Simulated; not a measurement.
**Run report: AlPH2OF, geometry relaxation**

System: AlPH2OF, multiplicity 2.
Method: wB97X-V/def2-SVP, UKS.

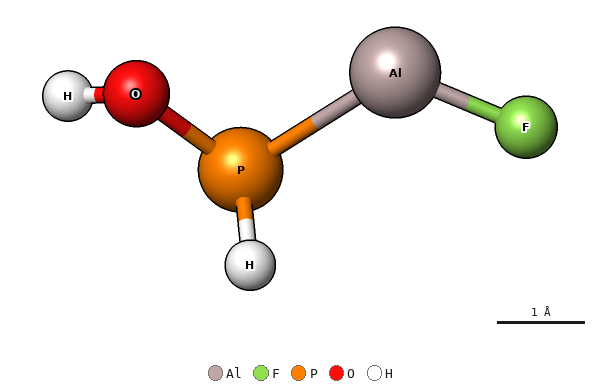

**Figure 1.** The structure as given in the input (ball-and-stick view, seen on its broad side). Sticks mark near contacts. Bond lengths as drawn: Al–F 1.65 Å, Al–P 2.33 Å, H–O 0.96 Å, H–P 1.43 Å and O–P 1.68 Å.

## Input file
```yaml
crystal:
  periodic: [false, false, false]
  atoms:
    - {symbol: Al, position_ang: [0.882400, -0.572900, 0.285200]}
    - {symbol: F, position_ang: [1.905300, -1.677400, 0.966000]}
    - {symbol: P, position_ang: [-1.322700, -1.196100, -0.158400]}
    - {symbol: O, position_ang: [-1.889900, 0.351100, -0.471500]}
    - {symbol: H, position_ang: [-1.643200, -1.310200, 1.230300]}
    - {symbol: H, position_ang: [-2.658100, 0.293000, -1.044600]}
basis:
  gaussian:
    orbitals: def2-SVP
relax: {}
magnetization:
  spin_polarized: true
  initial_magnetization: 1
hamiltonian:
  xc: {name: wB97X-V}
```

Launch command:
```bash
dft run input.yaml --threads 1 --pin off --max-ram 3480MiB --events-out events.jsonl --progress --plain --runs-dir runs
```

## The program's output
```
The last accepted step is kept in runs//last_step.txt (removed where the run ends without a failure and the disk answers)
Functional definition: wB97X-V
  name "wB97X-V"
  parameter omega = 0.3/bohr
  parameter cx = 0.167
  parameter cx1 = 0.603
  parameter cx2 = 1.194
  parameter css0 = 0.556
  parameter css1 = -0.257
  parameter cos0 = 1.219
  parameter cos1 = -1.850
  parameter b = 6.0
  parameter c = 0.01
  exchange = spin_sum(e_x_unif_sr(omega)*poly(b97_u_x, 1 - cx, cx1, cx2)) + cx*exact_x_sr(omega) + exact_x_lr(omega)
  correlation = spin_sum(e_c_pw_same_spin*poly(b97_u_same, css0, css1))
      + integral(e_c_pw_opposite_spin*poly(b97_u_opposite, cos0, cos1)) + vv10(b, c)
735 factors; integrals over basis functions are off by at most 2.9e-4 eV
231 factors; integrals over basis functions are off by at most 7.6e-7 eV
mean field evaluation 1: about -20665.2711 eV, gradient 3.5e1 eV
mean field evaluation 2: about -20664.4135 eV, gradient 4.2e1 eV
mean field evaluation 4: about -20669.8714 eV, gradient 1.3e0 eV
mean field evaluation 8: about -20669.9042 eV, gradient 9.2e-2 eV
mean field evaluation 16: about -20669.9046 eV, gradient 3.6e-4 eV
mean field -20669.90464916 eV, -759.6049852920 hartree, gradient 5.5e-5 eV, S^2 0.757123; 0 other end points of the search recorded, 0 dependent functions left out
the calculation of the forces begins
reference -20669.90464866 eV, -759.6049852738 hartree; 24, 23 occupied and 50, 51 virtual orbitals, 735 factors
relax step   1: F+E_penalty+E_count = -20669.90464916 eV  Δ(F+E_penalty+E_count) = +0.000e0 eV  max|allowed force component| = 7.842e-1 eV/Å  Δτ_max = 0.0000 Å  (33 SCF iters, accepted)
these checks for a lower state are left out or cut short: starts, cluster_reference, orbital_swaps, neighbouring_geometries, increment
735 factors; integrals over basis functions are off by at most 2.9e-4 eV
231 factors; integrals over basis functions are off by at most 7.7e-7 eV
mean field -20669.93172793 eV, -759.6059804185 hartree, gradient 1.8e-5 eV, S^2 0.759480; 0 other end points of the search recorded, 0 dependent functions left out
the calculation of the forces begins
reference -20669.93172726 eV, -759.6059803938 hartree; 24, 23 occupied and 50, 51 virtual orbitals, 735 factors
relax step   2: F+E_penalty+E_count = -20669.93172793 eV  Δ(F+E_penalty+E_count) = -2.708e-2 eV  max|allowed force component| = 2.419e-1 eV/Å  Δτ_max = 0.1378 Å  (38 SCF iters, accepted)
these checks for a lower state are left out or cut short: starts, cluster_reference, orbital_swaps, neighbouring_geometries, increment
735 factors; integrals over basis functions are off by at most 3.0e-4 eV
231 factors; integrals over basis functions are off by at most 7.9e-7 eV
mean field evaluation 32: about -20669.9405 eV, gradient 2.0e-4 eV
mean field -20669.94050806 eV, -759.6063030822 hartree, gradient 1.4e-5 eV, S^2 0.758926; 0 other end points of the search recorded, 0 dependent functions left out
the calculation of the forces begins
reference -20669.94050745 eV, -759.6063030599 hartree; 24, 23 occupied and 50, 51 virtual orbitals, 735 factors
relax step   3: F+E_penalty+E_count = -20669.94050806 eV  Δ(F+E_penalty+E_count) = -8.780e-3 eV  max|allowed force component| = 2.230e-1 eV/Å  Δτ_max = 0.1004 Å  (36 SCF iters, accepted)
these checks for a lower state are left out or cut short: starts, cluster_reference, orbital_swaps, neighbouring_geometries, increment
735 factors; integrals over basis functions are off by at most 3.0e-4 eV
231 factors; integrals over basis functions are off by at most 7.9e-7 eV
mean field -20669.94238520 eV, -759.6063720659 hartree, gradient 5.7e-5 eV, S^2 0.759212; 0 other end points of the search recorded, 0 dependent functions left out
the calculation of the forces begins
reference -20669.94238457 eV, -759.6063720426 hartree; 24, 23 occupied and 50, 51 virtual orbitals, 735 factors
relax step   4: F+E_penalty+E_count = -20669.94238520 eV  Δ(F+E_penalty+E_count) = -1.877e-3 eV  max|allowed force component| = 1.170e-1 eV/Å  Δτ_max = 0.0235 Å  (33 SCF iters, accepted)
these checks for a lower state are left out or cut short: starts, cluster_reference, orbital_swaps, neighbouring_geometries, increment
735 factors; integrals over basis functions are off by at most 3.0e-4 eV
231 factors; integrals over basis functions are off by at most 7.9e-7 eV
mean field -20669.94311310 eV, -759.6063988156 hartree, gradient 5.8e-5 eV, S^2 0.759391; 0 other end points of the search recorded, 0 dependent functions left out
the calculation of the forces begins
reference -20669.94311245 eV, -759.6063987920 hartree; 24, 23 occupied and 50, 51 virtual orbitals, 735 factors
relax step   5: F+E_penalty+E_count = -20669.94311310 eV  Δ(F+E_penalty+E_count) = -7.279e-4 eV  max|allowed force component| = 3.123e-2 eV/Å  Δτ_max = 0.0098 Å  (34 SCF iters, accepted)
these checks for a lower state are left out or cut short: starts, cluster_reference, orbital_swaps, neighbouring_geometries, increment
735 factors; integrals over basis functions are off by at most 3.0e-4 eV
231 factors; integrals over basis functions are off by at most 7.9e-7 eV
mean field -20669.94338123 eV, -759.6064086693 hartree, gradient 5.8e-5 eV, S^2 0.759511; 0 other end points of the search recorded, 0 dependent functions left out
the calculation of the forces begins
reference -20669.94338058 eV, -759.6064086455 hartree; 24, 23 occupied and 50, 51 virtual orbitals, 735 factors
relax step   6: F+E_penalty+E_count = -20669.94338123 eV  Δ(F+E_penalty+E_count) = -2.681e-4 eV  max|allowed force component| = 2.704e-2 eV/Å  Δτ_max = 0.0119 Å  (34 SCF iters, accepted)
these checks for a lower state are left out or cut short: starts, cluster_reference, orbital_swaps, neighbouring_geometries, increment
735 factors; integrals over basis functions are off by at most 3.0e-4 eV
231 factors; integrals over basis functions are off by at most 7.9e-7 eV
mean field -20669.94347900 eV, -759.6064122622 hartree, gradient 6.2e-5 eV, S^2 0.759529; 0 other end points of the search recorded, 0 dependent functions left out
the calculation of the forces begins
reference -20669.94347835 eV, -759.6064122384 hartree; 24, 23 occupied and 50, 51 virtual orbitals, 735 factors
relax step   7: F+E_penalty+E_count = -20669.94347900 eV  Δ(F+E_penalty+E_count) = -9.777e-5 eV  max|allowed force component| = 1.805e-2 eV/Å  Δτ_max = 0.0120 Å  (33 SCF iters, accepted)
these checks for a lower state are left out or cut short: starts, cluster_reference, orbital_swaps, neighbouring_geometries, increment
735 factors; integrals over basis functions are off by at most 3.0e-4 eV
231 factors; integrals over basis functions are off by at most 7.9e-7 eV
mean field -20669.94349230 eV, -759.6064127512 hartree, gradient 1.6e-5 eV, S^2 0.759531; 0 other end points of the search recorded, 0 dependent functions left out
the calculation of the forces begins
reference -20669.94349165 eV, -759.6064127274 hartree; 24, 23 occupied and 50, 51 virtual orbitals, 735 factors
relax step   8: F+E_penalty+E_count = -20669.94349230 eV  Δ(F+E_penalty+E_count) = -1.331e-5 eV  max|allowed force component| = 3.974e-3 eV/Å  Δτ_max = 0.0029 Å  (30 SCF iters, accepted)
735 factors; integrals over basis functions are off by at most 3.0e-4 eV
231 factors; integrals over basis functions are off by at most 7.9e-7 eV
mean field evaluation 64: about -20664.2524 eV, gradient 4.2e1 eV
```

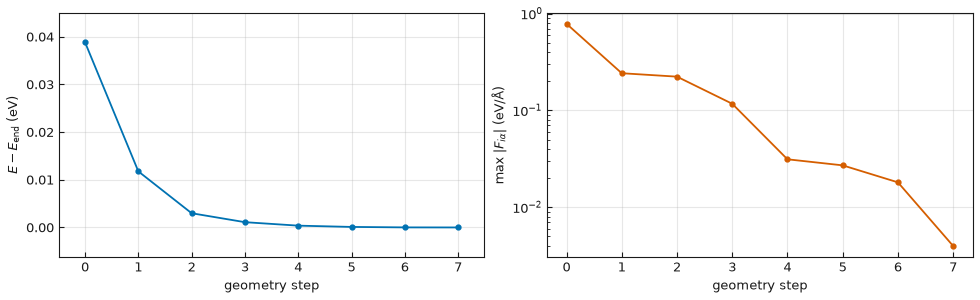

**Figure 2.** Progress of the relaxation, step by step (the first geometry is step 0 here and step 1 in the log).

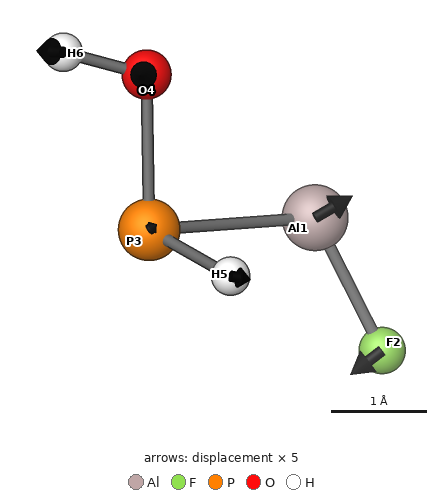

**Figure 3.** The starting structure with the displacements as black arrows, magnified 5 times (ball-and-stick view, seen at a tilt). The two geometries are laid on each other by the best rigid fit. The atom that moves furthest after the best rigid fit is Al1 (0.094 Å). By element the largest moves are Al 0.094 Å, O 0.087 Å, F 0.086 Å, H 0.085 Å, P 0.021 Å. Among the contacts that change: Al1–P3 2.334 → 2.399 Å, Al1–F2 1.652 → 1.676 Å, P3–O4 1.677 → 1.685 Å, P3–H5 1.430 → 1.435 Å. Among the angles that change: F2–Al1–P3 119.0° → 112.9°. After 7 geometry steps the energy has fallen by 0.039 eV. The largest force component goes from 0.78 to 0.004 eV/Å. (Atoms are counted from 1 in the order of the input.)

```
mean field -20669.94349230 eV, -759.6064127512 hartree, gradient 1.6e-5 eV, S^2 0.759531; 1 other end points of the search recorded, 0 dependent functions left out
the calculation of the forces begins
reference -20669.94349165 eV, -759.6064127274 hartree; 24, 23 occupied and 50, 51 virtual orbitals, 735 factors
Total energy: -20669.94349165 eV, -759.6064127274 hartree
Atom 0 at     0.932314    -0.503813     0.322080 Å, force    -0.000473     0.001498    -0.000664 eV/Å
Atom 1 at     1.873986    -1.749569     0.930586 Å, force     0.000590    -0.000997     0.000311 eV/Å
Atom 2 at    -1.322325    -1.179443    -0.144279 Å, force    -0.000319     0.001784    -0.001044 eV/Å
Atom 3 at    -1.968328     0.349220    -0.434615 Å, force     0.000128    -0.003974    -0.000272 eV/Å
Atom 4 at    -1.603200    -1.301324     1.257714 Å, force    -0.000611     0.000072     0.001324 eV/Å
Atom 5 at    -2.638647     0.272430    -1.124486 Å, force     0.000685     0.001617     0.000344 eV/Å
Dipole moment:    -0.250465     0.164174    -0.206201 e Å
```

## Trajectory as extended XYZ (Å, eV, eV/Å), 8 frames, from step=1 to step=8
```
6
Properties=species:S:1:pos:R:3:forces:R:3 step=1 energy=-20669.90465
Al    0.8824   -0.5729    0.2852    0.1116   0.7842  -0.2143
F     1.9053   -1.6774    0.9660    0.3478  -0.5591   0.2866
P    -1.3227   -1.1961   -0.1584   -0.4042  -0.4339  -0.1498
O    -1.8899    0.3511   -0.4715    0.1161   0.2556   0.1017
H    -1.6432   -1.3102    1.2303    0.0101  -0.0311   0.1496
H    -2.6581    0.2930   -1.0446   -0.1813  -0.0157  -0.1737
6
Properties=species:S:1:pos:R:3:forces:R:3 step=2 energy=-20669.93173
Al    0.9395   -0.4671    0.2979    0.1084  -0.2419   0.1229
F     1.7963   -1.7595    0.9468    0.0429   0.1469  -0.0353
P    -1.2877   -1.1783   -0.1485   -0.0407  -0.0222  -0.1120
O    -1.9238    0.3475   -0.4613   -0.1619   0.0624  -0.0314
H    -1.5872   -1.3125    1.2481    0.0225   0.0412   0.0394
H    -2.6633    0.2574   -1.0759    0.0288   0.0136   0.0164
6
Properties=species:S:1:pos:R:3:forces:R:3 step=3 energy=-20669.94051
Al    0.9214   -0.5202    0.3122    0.2230  -0.1016   0.1003
F     1.8941   -1.7374    0.9511   -0.1648   0.1492  -0.0944
P    -1.3238   -1.1835   -0.1524   -0.0606  -0.0902  -0.0515
O    -1.9392    0.3533   -0.4596   -0.0238   0.0434   0.0160
H    -1.6139   -1.3051    1.2479   -0.0040   0.0202   0.0219
H    -2.6647    0.2804   -1.0923    0.0302  -0.0210   0.0076
6
Properties=species:S:1:pos:R:3:forces:R:3 step=4 energy=-20669.94238
Al    0.9301   -0.5067    0.3135    0.1170  -0.0924   0.0671
F     1.8727   -1.7461    0.9464   -0.0780   0.1009  -0.0541
P    -1.3166   -1.1808   -0.1508   -0.0340  -0.0448  -0.0426
O    -1.9448    0.3516   -0.4551   -0.0345   0.0319   0.0077
H    -1.6059   -1.3048    1.2498    0.0024   0.0196   0.0123
H    -2.6618    0.2742   -1.0969    0.0270  -0.0152   0.0095
6
Properties=species:S:1:pos:R:3:forces:R:3 step=5 energy=-20669.94311
Al    0.9338   -0.5036    0.3169    0.0278  -0.0312   0.0213
F     1.8682   -1.7486    0.9412   -0.0123   0.0273  -0.0128
P    -1.3165   -1.1800   -0.1493   -0.0142  -0.0194  -0.0218
O    -1.9522    0.3504   -0.4491   -0.0271   0.0228   0.0026
H    -1.6032   -1.3034    1.2521    0.0044   0.0127   0.0022
H    -2.6563    0.2726   -1.1048    0.0213  -0.0121   0.0085
6
Properties=species:S:1:pos:R:3:forces:R:3 step=6 energy=-20669.94338
Al    0.9349   -0.5036    0.3215   -0.0144   0.0050  -0.0045
F     1.8709   -1.7502    0.9358    0.0102  -0.0084   0.0046
P    -1.3190   -1.1794   -0.1476   -0.0025  -0.0035  -0.0019
O    -1.9611    0.3497   -0.4426   -0.0230   0.0098  -0.0098
H    -1.6020   -1.3015    1.2548    0.0025   0.0057  -0.0068
H    -2.6499    0.2725   -1.1148    0.0270  -0.0087   0.0184
6
Properties=species:S:1:pos:R:3:forces:R:3 step=7 energy=-20669.94348
Al    0.9324   -0.5042    0.3212   -0.0007  -0.0018  -0.0002
F     1.8735   -1.7492    0.9324   -0.0004   0.0008  -0.0007
P    -1.3223   -1.1798   -0.1451    0.0065   0.0039  -0.0158
O    -1.9668    0.3494   -0.4356   -0.0005  -0.0035   0.0009
H    -1.6025   -1.3011    1.2563   -0.0041  -0.0018   0.0180
H    -2.6404    0.2724   -1.1222   -0.0009   0.0024  -0.0023
6
Properties=species:S:1:pos:R:3:forces:R:3 step=8 energy=-20669.94349
Al    0.9323   -0.5038    0.3221   -0.0005   0.0015  -0.0007
F     1.8740   -1.7496    0.9306    0.0006  -0.0010   0.0003
P    -1.3223   -1.1794   -0.1443   -0.0003   0.0018  -0.0010
O    -1.9683    0.3492   -0.4346    0.0001  -0.0040  -0.0003
H    -1.6032   -1.3013    1.2577   -0.0006   0.0001   0.0013
H    -2.6386    0.2724   -1.1245    0.0007   0.0016   0.0003
```

## Key numbers

| quantity | value |
| --- | --- |
| outcome | converged |
| total energy | −759.606413 hartree |
| basis functions | 74 |
| largest force | 0.004 eV/Å |
| ⟨S²⟩ | 0.760 |
| SCF solution under orbital rotations | stable |
| dipole moment | 1.75 D |
| hardware | 1 thread of AMD EPYC (Zen 5), 176 GiB of memory available, shared host |
| wall time | 45 s |
| peak memory | 0.32 GiB |
